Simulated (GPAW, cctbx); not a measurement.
# Bonding in BaOsO3 as X-rays see it

Question: by how much does bonding change the X-ray structure factors of BaOsO3, how firmly does DFT give the change, and what does a routine refinement make of it?

The structure was built from the perovskite structure type, with a starting volume within about 10 % of a database entry's, and then relaxed; it need not be the stable form. All numbers below are calculated.

**1. Find the equilibrium geometry**

The density hangs on the geometry, so cell and atoms are relaxed first, with the symmetry held. The cutoff is set higher than for the density because stress converges slowly with plane waves.

Settings: GPAW 26.7.0, PBE, 900 eV, 4×4×4 k-points, Fermi–Dirac width 0.05 eV, BFGS to 0.03 eV/Å.

```text
cell
1.0
     4.169892391    0.000000000    0.000000000
     0.000000000    4.169892391    0.000000000
     0.000000000    0.000000000    4.169892391
Ba Os O
1 1 3
Direct
0.000000000 0.000000000 0.000000000
0.500000000 0.500000000 0.500000000
0.000000000 0.500000000 0.500000000
0.500000000 0.000000000 0.500000000
0.500000000 0.500000000 0.000000000
```

```console
$ OMP_NUM_THREADS=1 mpirun -n 4 gpaw python run.py > gpaw.log
```

```text
BFGS:    0      -36.665105        1.236770
BFGS:    1      -36.727626        1.123490
BFGS:    2      -36.983696        0.048267
BFGS:    3      -36.984053        0.007397
cell  4.0374 4.0374 4.0374  90.00 90.00 90.00
volume 65.810 A^3, largest force 0.000 eV/A, largest stress 0.09 GPa
```

After 3 steps the volume has changed by -9.2 % and the energy by -0.319 eV; the largest stress left is 0.09 GPa. It took 27 s on 4 cores of Arm Neoverse V2 (shared host), peak memory 0.85 GiB.

Relaxed structure: Pm-3m (no. 221), a = 4.0374 Å, b = 4.0374 Å, c = 4.0374 Å, α = 90.00°, β = 90.00°, γ = 90.00°.

| atom | mult. | x | y | z |
| --- | --- | --- | --- | --- |
| Os1 | 1 | 1/2 | 1/2 | 1/2 |
| Ba1 | 1 | 0 | 0 | 0 |
| O1 | 3 | 0 | 1/2 | 1/2 |

**2. The all-electron density**

X-rays see the whole electron density, so the PAW density is rebuilt with its core regions. Subtracting spherical free atoms from the same code cancels the cores and leaves the deformation density Δρ, the part due to bonding.

Settings: PBE, 550 eV, 5×5×5 k-points, Fermi–Dirac width 0.05 eV; primitive cell of 5 atoms.

```console
$ OMP_NUM_THREADS=1 mpirun -n 4 gpaw python run.py > gpaw.log
```

```text
|iter:   1|       0s |  -39.528360 | +0.16 |       |
|iter:   2|       0s |  -38.463169 | -1.60 | -0.98 |
|iter:   3|       0s |  -36.296557 | -0.67 | -1.05 |
...
|iter:   8|       2s |  -36.292621c| -6.26 | -3.80 |
|iter:   9|       2s |  -36.292622c| -6.79 | -4.28c|
|iter:  10|       3s |  -36.292622c| -7.88c| -5.07c|
```

```text
grid (48, 48, 48)  electrons 156.000  moved by bonding 1.307 e
deformation density beyond 0.5 A of the nuclei: max 0.444, min -0.774 e/A^3
atom        x       y       z   Voronoi charge  moment
Os1    0.5000  0.5000  0.5000      0.417       0.00
Ba2    0.0000  0.0000  0.0000      0.151       0.00
O 3    0.0000  0.5000  0.5000     -0.190       0.00
O 4    0.5000  0.0000  0.5000     -0.190       0.00
O 5    0.5000  0.5000  0.0000     -0.190       0.00
mean inner potential of superposed free atoms 25.530 V
total magnetic moment 0.000 muB
```

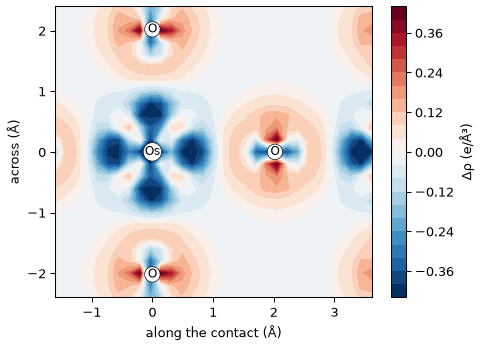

Deformation density in a plane through the shortest contact of the Os atom at the origin; red gains electrons, blue loses them.

O gains most (-0.19 e) and Os loses most (+0.42 e); O is the most electronegative element, but the order of the others doesn't follow electronegativity. Such charges fall far short of formal ones, since overlapping free atoms already put density on their neighbours. Along the shortest contact from the Os atom at the map's origin, Os–O at 2.02 Å, Δρ is -0.12 e/Å³ at the midpoint and highest, +0.12, 1.39 Å from Os (points within 0.5 Å of a nucleus left out): density leaves the middle of this contact. At the midpoints of other shortest contacts it is 0.00 (Ba–O, 2.85 Å) and -0.03 (O–O, 2.85 Å) e/Å³. Point values carry grid noise of about 0.01 e/Å³. The run needed 10 iterations, 7.5 s.

**3. From the density to structure factors**

The Fourier components of Δρ, added to those of the free atoms, give the static X-ray structure factors; the Mott–Bethe relation turns them into the Fourier components V of the potential that fast electrons feel.

```text
static structure factors of the conventional cell: F in electrons, V (Mott-Bethe) in volts
   h  k  l      d  |F| table  |F| free   |F| DFT   change   |V| free  |V| DFT  change %
   0  1  0  4.0374    27.461    27.361    27.391    0.030     0.726    0.691     -4.7
   0  1  1  2.8549   106.293   106.317   105.953   -0.364    10.038   10.244      2.1
   1  1  1  2.3310     3.350     3.382     2.627   -0.755     2.793    2.508    -10.2
   0  2  0  2.0187   116.835   116.703   117.068    0.365    11.153   11.050     -0.9
   0  2  1  1.8056    23.186    23.029    23.180    0.151     1.129    1.094     -3.0
   1  2  1  1.6483    91.191    91.120    91.102   -0.019     6.221    6.225      0.1
   0  2  2  1.4274   100.221   100.144   100.207    0.062     7.926    7.918     -0.1
   1  2  2  1.3458    20.542    20.484    20.610    0.126     0.948    0.932     -1.7
   0  3  0  1.3458    20.542    20.484    20.293   -0.191     0.948    0.972      2.5
   0  3  1  1.2767    82.214    82.155    82.058   -0.097     4.751    4.762      0.2
   1  3  1  1.2173     7.821     7.776     7.809    0.033     1.215    1.219      0.3
   2  2  2  1.1655    89.844    89.850    89.950    0.101     6.258    6.249     -0.2
   0  3  2  1.1198    18.599    18.616    18.619    0.003     0.819    0.819     -0.0
   1  3  2  1.0790    75.710    75.688    75.774    0.086     3.918    3.911     -0.2
```

The largest X-ray change is -0.76 e on 111, 22.3 % of |F|. For electrons V goes as (Z − F)/g², and among components above 0.1 V the largest relative change is this: |V| of 111 moves by -10.2 % (2.79 to 2.51 V) against -22.3 % in |F|. The tabulated Hartree–Fock atoms differ from the free DFT atoms by up to 0.16 e, so the choice of reference atom matters too.

**4. Which functional?**

The same geometry is run with other functionals, to see whether the bonding signal is larger than the spread between approximations. Free atoms are LDA for LDA and PBE otherwise. Any other changed setting is in the row's label.

| run | ΔF 111 (e) | ΔF 020 (e) | ΔF 011 (e) | q(O) (e) | moved (e) | time |
| --- | --- | --- | --- | --- | --- | --- |
| PBE | -0.755 | +0.365 | -0.364 | -0.190 | 1.307 | 7.5 s |
| LDA | -0.713 | +0.321 | -0.361 | -0.186 | 1.242 | 7 s |
| RPBE | -0.777 | +0.385 | -0.357 | -0.188 | 1.357 | 7.5 s |

At the base's settings ΔF(111) spans -0.777 to -0.713 e, a spread of 8 % of the PBE value; over the three listed reflections the spread is at most 18 %, so sign and size hold across the functionals. Times are from shared hosts.

**5. What a spherical-atom refinement makes of it**

Routine crystallography fits spherical atoms. To see the bias, intensities are simulated from tabulated atoms plus the DFT change ΔF, so that bonding alone can misfit (4336 reflections of the full sphere, merged to the counts below, to 0.4 Å, 1 % proportional noise plus counting noise, assumed isotropic U as listed, Δρ smeared by the mean U) and refined with cctbx over different ranges.

```csv
range,data,R1,GooF,U Os1 (true 0.0059),U Ba1 (true 0.0067),U O1 (true 0.0125),largest shift (Å),"Δρ max, min (e/Å³)"
all data,146,0.0027,1.38,0.0059,0.0067,0.0125,0.0000,"0.32, -0.55"
"low resolution, d > 0.84",23,0.0030,2.47,0.0059,0.0067,0.0127,0.0000,"0.16, -0.23"
"high order, d < 0.75",116,0.0024,1.03,0.0059,0.0067,0.0125,0.0000,"0.21, -0.23"
"occupancies free, d > 0.7",36,0.0030,2.13,0.0059,0.0067,0.0138,0.0000,"0.27, -0.43"
```

With all data GooF is 1.38, so the misfit of spherical atoms stands above the noise; the top residual peak lies 0.68 Å from Os and 1.72 Å from O. No U is off by more than 3 s.u. at low resolution. Symmetry fixes every coordinate, so the shifts are zero by construction. With Os1 held at 1 and the scale free, the other occupancies refine to Ba1 1.001(0.002) and O1 1.033(0.012), within three s.u. of full.

**6. Answer**

Bonding moves 1.31 e in the primitive cell of BaOsO3 and changes the structure factors of the conventional cell in the table above by at most 0.76 e (111, 22.3 %). The shortest bond, Os–O, has Δρ = -0.12 e/Å³ at its midpoint, a depletion. At the base's settings ΔF(111) spans -0.777 to -0.713 e, a spread of 8 % of the PBE value; over the three listed reflections the spread is at most 18 %, so sign and size hold across the functionals. With all data GooF is 1.38, so the misfit of spherical atoms stands above the noise. Limits: static density, frozen cores, no spin–orbit coupling.

[Outputs are excerpts: Python notices, other lines and further rows are left out; steps that failed or that the build refused (PBEsol, TPSS) are not shown.]

[Logs are printed without paths, hosts, clocks, repeated set-up lines and the standing remarks that a program may print on its own settings, such as how far it seeks lower states.]
